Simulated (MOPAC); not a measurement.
**CH5FO2Ti (SMILES [CH3][Ti]([OH])([OH])[F]): PM6-DH+**

Aim: the vertical ionisation energy of CH5FO2Ti at PM6-DH+, from 2 runs. 

The results are computed with MOPAC 23.2.5.

## 1. The structure to begin with

CH5FO2Ti has 10 atoms, charge 0, and is taken as a singlet. SMILES: `[CH3][Ti]([OH])([OH])[F]`. The shape was relaxed beforehand at PM6-DH+. This is one conformer, not always the lowest.

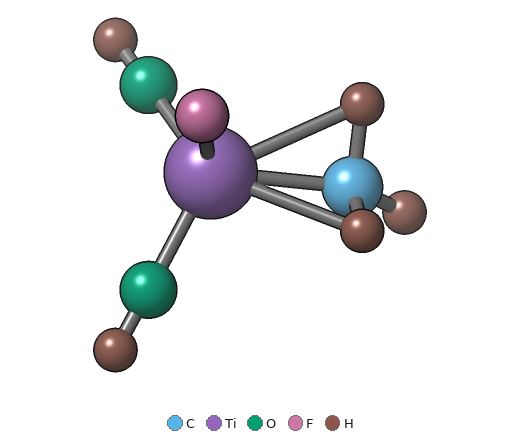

Viewed from a chosen angle; carbon blue, titanium purple, oxygen teal, fluorine pink, hydrogen brown.

## 2. The harmonic vibrations at PM6-DH+

File mol.mop:

```
PM6-DH+ THERMO(200,600,200) SINGLET FORCE AUX(PRECISION=6) THREADS=1
CH5FO2Ti
[CH3][Ti]([OH])([OH])[F]
C     -1.336583 +1    -0.177799 +1    -0.591050 +1
Ti     0.373295 +1     0.236189 +1     0.276735 +1
O      0.647039 +1    -0.728033 +1     1.766888 +1
O      1.751454 +1     0.247376 +1    -0.874684 +1
F      0.283022 +1     1.964885 +1     0.877307 +1
H     -1.868950 +1     0.117729 +1     0.366181 +1
H     -1.186194 +1     0.720849 +1    -1.266953 +1
H     -1.896117 +1    -0.950575 +1    -1.110379 +1
H      0.800236 +1    -1.217243 +1     2.541404 +1
H      2.472946 +1     0.260108 +1    -1.459459 +1
```

Run with:

```bash
$ mopac mol.mop
```

mol.out:

```text
MOPAC v23.2.5
PM6-DH+ CALCULATION RESULTS

 *  PM6-DH+    - CORRECT DISPERSION AND HYDROGEN BOND TERMS USING PM6-DH+
 *  SINGLET    - SPIN STATE DEFINED AS A SINGLET
 *  FORCE      - FORCE CALCULATION SPECIFIED
 *  THREADS=1  - MULTI-THREADING NOT USED
 *  AUX        - OUTPUT AUXILIARY INFORMATION
 *  THERMO     - THERMODYNAMIC QUANTITIES TO BE CALCULATED
PM6-DH+ THERMO(200,600,200) SINGLET FORCE AUX(PRECISION=6) THREADS=1
 CH5FO2Ti
 [CH3][Ti]([OH])([OH])[F]
   ATOM   CHEMICAL          X               Y               Z
  NUMBER   SYMBOL      (ANGSTROMS)     (ANGSTROMS)     (ANGSTROMS)

     1       C         -1.33658300  *  -0.17779900  *  -0.59105000  *
     2      Ti          0.37329500  *   0.23618900  *   0.27673500  *
     3       O          0.64703900  *  -0.72803300  *   1.76688800  *
[... 6 lines of this table left out ...]
    10       H          2.47294600  *   0.26010800  *  -1.45945900  *

          CARTESIAN COORDINATES

    NO.       ATOM           X           Y           Z

     1         C         -1.3366     -0.1778     -0.5910
     2        Ti          0.3733      0.2362      0.2767
     3         O          0.6470     -0.7280      1.7669
[... 6 lines of this table left out ...]
    10         H          2.4729      0.2601     -1.4595

 "Third-Generation Hydrogen-Bonding Corrections for Semiempirical QM Methods and Force Fields"

           Empirical Formula: C H5 O2 Ti F  =    10 atoms

      MOLECULAR POINT GROUP   :   Cs

 SINGLET STATE CALCULATION

      RHF CALCULATION, NO. OF DOUBLY OCCUPIED LEVELS = 16

          *********************************************
          *                                           *
          *                 WARNING                   *
          *                                           *
          *********************************************

          Dispersion parameters missing for Titanium

          *********************************************
          *                                           *
          *              END OF WARNING               *
          *                                           *
          *********************************************

          HEAT OF FORMATION =    -246.123088 KCALS/MOLE

          CARTESIAN COORDINATE DERIVATIVES

   NUMBER  ATOM         X            Y            Z

     1       C     -0.003002    -0.000981    -0.000067
     2      Ti      0.003570     0.002409     0.002910
     3       O      0.001102     0.000802    -0.002835
[... 6 lines of this table left out ...]
    10       H     -0.001301    -0.001081    -0.000359

 DIPOLE           X         Y         Z       TOTAL
 POINT-CHG.     0.256     1.295     2.900     3.186
 HYBRID        -0.388    -0.223    -0.499     0.671
 SUM           -0.132     1.072     2.401     2.633

          GRADIENT NORM =   0.00973

          MOLECULAR WEIGHT =  115.95

          ROTATIONAL CONSTANTS IN CM(-1)

          A =    0.10516411   B =    0.10499974   C =    0.09869437

           PRINCIPAL MOMENTS OF INERTIA IN UNITS OF 10**(-40)*GRAM-CM**2

          A =      266.1816   B =      266.5983   C =      283.6307

          ORIENTATION OF MOLECULE IN FORCE CALCULATION

    NO.       ATOM         X         Y         Z

     1          C      -2.0006    0.0358    0.0802
     2         Ti      -0.0389    0.0358    0.0802
     3          O       0.6554    1.6921    0.0802
[... 6 lines of this table left out ...]
    10          H       1.0282   -1.6405    1.9442

    FIRST DERIVATIVES WILL BE USED IN THE CALCULATION OF SECOND DERIVATIVES

          ESTIMATED TIME TO COMPLETE CALCULATION =        0.47 SECONDS

    FOR POINT-GROUP Cs   THERE ARE   2 UNIQUE SYMMETRY FUNCTIONS.

 STEP:   1 TIME =     0.01 SECS, INTEGRAL =      0.01 TIME LEFT: 172799.98
 STEP:   2 TIME =     0.00 SECS, INTEGRAL =      0.01 TIME LEFT: 172799.98
 STEP:   3 TIME =     0.00 SECS, INTEGRAL =      0.02 TIME LEFT: 172799.98
 STEP:   4 TIME =     0.01 SECS, INTEGRAL =      0.02 TIME LEFT: 172799.97
 STEP:   5 TIME =     0.01 SECS, INTEGRAL =      0.03 TIME LEFT: 172799.96
 STEP:   6 TIME =     0.00 SECS, INTEGRAL =      0.04 TIME LEFT: 172799.96
 STEP:   7 TIME =     0.00 SECS, INTEGRAL =      0.04 TIME LEFT: 172799.95
 STEP:   8 TIME =     0.01 SECS, INTEGRAL =      0.05 TIME LEFT: 172799.95
 STEP:   9 TIME =     0.01 SECS, INTEGRAL =      0.05 TIME LEFT: 172799.94
 STEP:  10                       INTEGRAL =      0.05 TIME LEFT: 172799.94
 STEP:  11                       INTEGRAL =      0.05 TIME LEFT: 172799.94
 STEP:  12                       INTEGRAL =      0.05 TIME LEFT: 172799.94
 STEP:  13 TIME =     0.00 SECS, INTEGRAL =      0.06 TIME LEFT: 172799.93
 STEP:  14 TIME =     0.00 SECS, INTEGRAL =      0.06 TIME LEFT: 172799.93
 STEP:  15 TIME =     0.01 SECS, INTEGRAL =      0.07 TIME LEFT: 172799.92
 STEP:  16 TIME =     0.00 SECS, INTEGRAL =      0.07 TIME LEFT: 172799.92
 STEP:  17 TIME =     0.00 SECS, INTEGRAL =      0.08 TIME LEFT: 172799.91
 STEP:  18 TIME =     0.01 SECS, INTEGRAL =      0.09 TIME LEFT: 172799.91
 STEP:  19                       INTEGRAL =      0.09 TIME LEFT: 172799.91
 STEP:  20                       INTEGRAL =      0.09 TIME LEFT: 172799.91
[... 31 lines left out ...]
          HEAT OF FORMATION =    -246.123088 KCALS/MOLE
[... 35 lines left out ...]
           MASS-WEIGHTED COORDINATE ANALYSIS (NORMAL COORDINATES)
[... 35 lines left out ...]
 TRANSITION DIPOLE   0.4113         C  1 -- H  8         +15.8% (194.7%)      0.0%
[... 7 lines left out ...]
 TRANSITION DIPOLE   0.3951         C  1 -- H  8         +15.2% (162.3%)     35.4%
[... 7 lines left out ...]
 TRANSITION DIPOLE   0.2021         C  1 -- H  6         +20.8% (318.9%)      2.3%
[... 7 lines left out ...]
 TRANSITION DIPOLE   0.1350         Ti 2 -- O  3         +13.2% (153.1%)      0.0%
[... 7 lines left out ...]
 TRANSITION DIPOLE   0.1958         Ti 2 -- H  6         +15.4% (237.9%)      6.0%
[... 7 lines left out ...]
 TRANSITION DIPOLE   0.3083         C  1 -- H  6         +14.5% (165.8%)     27.2%
[... 7 lines left out ...]
 TRANSITION DIPOLE   0.5936         Ti 2 -- H  6         +15.3% (124.0%)     77.6%
[... 7 lines left out ...]
 TRANSITION DIPOLE   0.4145         Ti 2 -- H  7         +17.9% (112.0%)     81.5%
[... 7 lines left out ...]
 TRANSITION DIPOLE   0.5277         C  1 -- H  6         +23.5% (107.1%)      0.3%
[... 7 lines left out ...]
 TRANSITION DIPOLE   1.5879         C  1 -- Ti 2         +15.2% ( 54.6%)     61.3%
[... 7 lines left out ...]
 TRANSITION DIPOLE   1.6945         Ti 2 -- O  4         +27.0% ( 78.3%)     85.5%
[... 7 lines left out ...]
 TRANSITION DIPOLE   0.7289         Ti 2 -- O  4         +22.0% ( 63.2%)     98.8%
[... 5 lines left out ...]
 VIBRATION         13    6A"          ATOM PAIR      ENERGY CONTRIBUTION    RADIAL
 FREQUENCY           749.65         O  3 -- H  9         +25.6% ( 62.3%)     12.3%
 TRANSITION DIPOLE   1.6349         O  4 -- H 10         +25.6% ( 62.3%)     12.3%
 TRAVEL (Ang.)       0.2138         Ti 2 -- O  3         +17.4% ( 51.3%)     75.7%
 REDUCED MASS        1.9669         Ti 2 -- O  4         +17.4% ( 51.3%)     75.7%
 EFFECTIVE MASS     11.4625
 FORCE CONSTANT      0.6513

 VIBRATION         14    7A"          ATOM PAIR      ENERGY CONTRIBUTION    RADIAL
 FREQUENCY           754.69         O  4 -- H 10         +42.6% ( 69.3%)      1.3%
 TRANSITION DIPOLE   0.9329         O  3 -- H  9         +42.6% ( 69.3%)      1.3%
 TRAVEL (Ang.)       0.3941         Ti 2 -- O  4          +4.8% ( 23.3%)     44.5%
 REDUCED MASS        0.5754         Ti 2 -- O  3          +4.8% ( 23.3%)     44.3%
 EFFECTIVE MASS      3.7493
 FORCE CONSTANT      0.1931

 VIBRATION         15    8A'          ATOM PAIR      ENERGY CONTRIBUTION    RADIAL
 FREQUENCY           766.41         O  3 -- H  9         +41.3% ( 66.1%)      0.7%
 TRANSITION DIPOLE   1.7543         O  4 -- H 10         +41.3% ( 66.1%)      0.7%
 TRAVEL (Ang.)       0.3755         Ti 2 -- O  3          +4.3% ( 21.4%)     15.4%
 REDUCED MASS        0.6240         Ti 2 -- O  4          +4.3% ( 21.4%)     15.4%
 EFFECTIVE MASS      4.3513
 FORCE CONSTANT      0.2160

 VIBRATION         16    9A'          ATOM PAIR      ENERGY CONTRIBUTION    RADIAL
 FREQUENCY           777.50         O  3 -- H  9         +43.3% ( 67.1%)      0.4%
 TRANSITION DIPOLE   1.7315         O  4 -- H 10         +43.3% ( 67.1%)      0.4%
 TRAVEL (Ang.)       0.3872         Ti 2 -- O  3          +3.2% ( 18.2%)      6.1%
 REDUCED MASS        0.5784         Ti 2 -- O  4          +3.2% ( 18.2%)      6.1%
 EFFECTIVE MASS      3.6461
 FORCE CONSTANT      0.2060

 VIBRATION         17   10A'          ATOM PAIR      ENERGY CONTRIBUTION    RADIAL
 FREQUENCY          1101.69         C  1 -- H  8         +25.3% ( 52.7%)      1.2%
 TRANSITION DIPOLE   1.2113         C  1 -- H  6         +24.5% ( 51.9%)      1.9%
 TRAVEL (Ang.)       0.2889         C  1 -- H  7         +24.5% ( 51.9%)      1.9%
 REDUCED MASS        0.7334         Ti 2 -- H  6          +9.2% ( 31.8%)     39.0%
 EFFECTIVE MASS      2.5422
 FORCE CONSTANT      0.5244

 VIBRATION         18   11A'          ATOM PAIR      ENERGY CONTRIBUTION    RADIAL
 FREQUENCY          1165.76         C  1 -- H  7         +26.3% ( 58.5%)      1.9%
 TRANSITION DIPOLE   0.5319         C  1 -- H  6         +26.3% ( 58.5%)      1.9%
 TRAVEL (Ang.)       0.3587         Ti 2 -- H  6         +17.9% ( 48.2%)     10.2%
 REDUCED MASS        0.4496         Ti 2 -- H  7         +17.9% ( 48.2%)     10.2%
 EFFECTIVE MASS      1.9072
 FORCE CONSTANT      0.3600

 VIBRATION         19    8A"          ATOM PAIR      ENERGY CONTRIBUTION    RADIAL
 FREQUENCY          1223.15         C  1 -- H  8         +51.0% ( 68.5%)      0.0%
 TRANSITION DIPOLE   0.7373         C  1 -- H  6         +13.5% ( 35.2%)     10.8%
 TRAVEL (Ang.)       0.3393         C  1 -- H  7         +13.5% ( 35.2%)     10.8%
 REDUCED MASS        0.4790         Ti 2 -- H  6          +9.0% ( 28.8%)     42.6%
 EFFECTIVE MASS      1.6242
 FORCE CONSTANT      0.4222

 VIBRATION         20    9A"          ATOM PAIR      ENERGY CONTRIBUTION    RADIAL
 FREQUENCY          2455.21         O  4 -- H 10         +49.7% ( 70.8%)    100.0%
 TRANSITION DIPOLE   2.3480         O  3 -- H  9         +49.7% ( 70.8%)    100.0%
 TRAVEL (Ang.)       0.2405         Ti 2 -- O  4          +0.2% (  4.9%)     99.1%
 REDUCED MASS        0.4749         Ti 2 -- O  3          +0.2% (  4.9%)     99.1%
 EFFECTIVE MASS      1.3354
 FORCE CONSTANT      1.6865

 VIBRATION         21   12A'          ATOM PAIR      ENERGY CONTRIBUTION    RADIAL
 FREQUENCY          2465.96         O  3 -- H  9         +49.6% ( 70.5%)    100.0%
 TRANSITION DIPOLE   1.5295         O  4 -- H 10         +49.6% ( 70.5%)    100.0%
 TRAVEL (Ang.)       0.2403         Ti 2 -- O  4          +0.3% (  5.1%)     99.5%
 REDUCED MASS        0.4737         Ti 2 -- O  3          +0.3% (  5.1%)     99.5%
 EFFECTIVE MASS      1.3568
 FORCE CONSTANT      1.6971

 VIBRATION         22   10A"          ATOM PAIR      ENERGY CONTRIBUTION    RADIAL
 FREQUENCY          2544.73         C  1 -- H  7         +27.0% ( 71.7%)     97.0%
 TRANSITION DIPOLE   0.6533         C  1 -- H  6         +27.0% ( 71.7%)     97.0%
 TRAVEL (Ang.)       0.2285         Ti 2 -- H  6         +22.5% ( 65.5%)     28.7%
 REDUCED MASS        0.5077         Ti 2 -- H  7         +22.5% ( 65.5%)     28.6%
 EFFECTIVE MASS      1.4880
 FORCE CONSTANT      1.9371

 VIBRATION         23   13A'          ATOM PAIR      ENERGY CONTRIBUTION    RADIAL
 FREQUENCY          2549.80         C  1 -- H  6         +25.8% ( 69.6%)     97.6%
 TRANSITION DIPOLE   1.0159         C  1 -- H  7         +25.8% ( 69.6%)     97.6%
 TRAVEL (Ang.)       0.2355         Ti 2 -- H  6         +23.7% ( 66.7%)     31.8%
 REDUCED MASS        0.4769         Ti 2 -- H  7         +23.7% ( 66.7%)     31.7%
 EFFECTIVE MASS      1.2525
 FORCE CONSTANT      1.8270

 VIBRATION         24   14A'          ATOM PAIR      ENERGY CONTRIBUTION    RADIAL
 FREQUENCY          2729.35         C  1 -- H  8         +96.5% ( 99.2%)    100.0%
 TRANSITION DIPOLE   1.1228         C  1 -- H  7          +0.9% (  9.7%)      0.0%
 TRAVEL (Ang.)       0.1648         C  1 -- H  6          +0.9% (  9.7%)      0.1%
 REDUCED MASS        0.9094         C  1 -- Ti 2          +0.7% (  8.6%)     67.6%
 EFFECTIVE MASS      1.3530
 FORCE CONSTANT      3.9914

      SYMMETRY NUMBER FOR POINT-GROUP Cs  =  1

          SYSTEM IS A GROUND STATE

 [CH3][Ti]([OH])([OH])[F]
 CH5FO2Ti

          MOLECULE IS NOT LINEAR

          THERE ARE 24 GENUINE VIBRATIONS IN THIS SYSTEM
          THIS THERMODYNAMICS CALCULATION IS LIMITED TO
          MOLECULES WHICH HAVE NO INTERNAL ROTATIONS

                    CALCULATED THERMODYNAMIC PROPERTIES
                                          *
   TEMP. (K)   PARTITION FUNCTION   H.O.F.    ENTHALPY  HEAT CAPACITY ENTROPY
                                   KCAL/MOL   CAL/MOLE    CAL/K/MOL  CAL/K/MOL

 298.00  VIB.     0.8861D+02                  3412.9946    21.6989    20.3641
         ROT.     0.1600D+06                   888.2803     2.9808    26.7939
         INT.     0.1418D+08                  4301.2749    24.6797    47.1580
[... 19 lines of this table left out ...]
         TOT.                     -235.370   16535.3251    40.0818   111.8119

   *: NOTE: HEATS OF FORMATION ARE RELATIVE TO THE
            ELEMENTS IN THEIR STANDARD STATE AT 298K
              (=  Standard Enthalpy of Formation).

            Hvib:  Zero-point energy is not included.
                   frequencies of less than zero cm-1 are not included.
            Hrot = (3/2)RT
            Htra = (3/2)RT + pV = (5/2)RT

            Heat capacity is Cp, not Cv

           FORCE CONSTANT IN CARTESIAN COORDINATES (Millidynes/A)

    ATOM   CHEMICAL       X               Y               Z
   NUMBER   SYMBOL  FORCE CONSTANT  FORCE CONSTANT  FORCE CONSTANT

      1       C        5.321026        4.829467        4.244782
      2      Ti        4.184725        5.491039        4.932970
      3       O        1.675906        5.289171        0.807870
[... 6 lines of this table left out ...]
     10       H        0.799262        1.467125        1.748194

 *                    *
 * JOB ENDED NORMALLY *
 *                    *

 TOTAL JOB TIME:             0.13 SECONDS

 == MOPAC DONE ==
```

Wall time 0.16 s (1 thread of Intel Xeon Platinum 8375C at 2.90GHz (Ice Lake), shared host).

[end of part 1 of 2]
